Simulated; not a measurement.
SiGeO (slab)

```
CELL_PARAMETERS angstrom
3.92065 0.00000 0.00000
-1.96033 3.39538 0.00000
0.00000 0.00000 16.08801
ATOMIC_POSITIONS crystal
Si 0.33333 0.66667 0.28518
Ge 0.66667 0.33333 0.24863
O 0.33333 0.16667 0.34253
```

Not relaxed (largest force 1.7 eV/Å); PAW files of the earlier set (soft_1); the program warned that a starting moment wasn't kept; spin-polarised, but the moments vanished.

Computed with DFT PBE+D3(BJ), scalar-relativistic, plane waves, PAW.

What will maps of the valence pseudo-density and electron localisation function show?

Answer. Si–Ge (2.34 Å): ρ is about 0.5 e/Å³ halfway; the ELF peaks at about 0.80 between the atoms: a covalent bond.

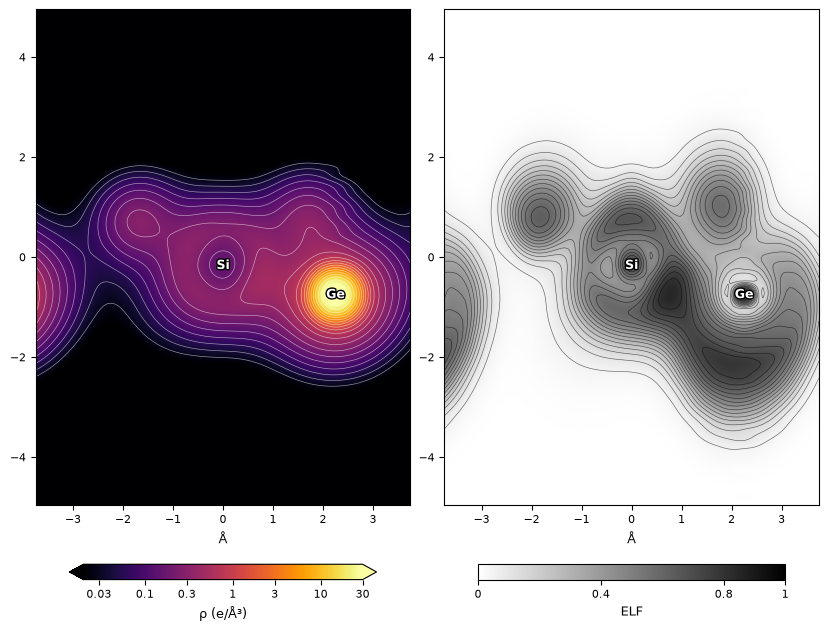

Computed valence pseudo-density and electron localisation function on the (110) plane of the calculation cell, a cut from vacuum to vacuum, in this order. 

The density is the valence pseudo-density of a PAW calculation; it isn't the true density close to the nuclei.

Cost: the PBE+D3(BJ) relaxation behind this (3 atoms in its input) needed 75 s on one thread of Intel Xeon 6975P-C (Granite Rapids), with a peak memory of 0.57 GiB. The host was shared, so the time is rough. The program was a development build.
